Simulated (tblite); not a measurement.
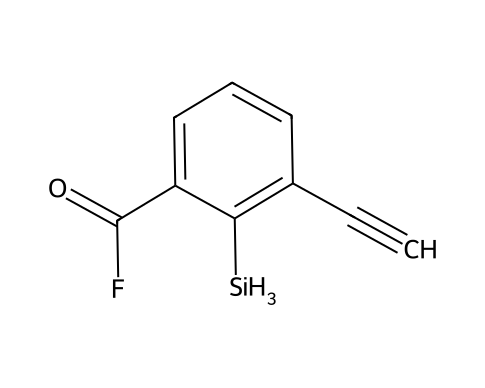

Figure made from data computed with tblite.

2D structure.

### Give its SMILES.

C#Cc1cccc(C(=O)F)c1[SiH3]

### What is the molecular formula?

C9H7FOSi.

### An optimisation with GFN2-xTB gave a structure of which point group?

Cs. Other conformers may differ.
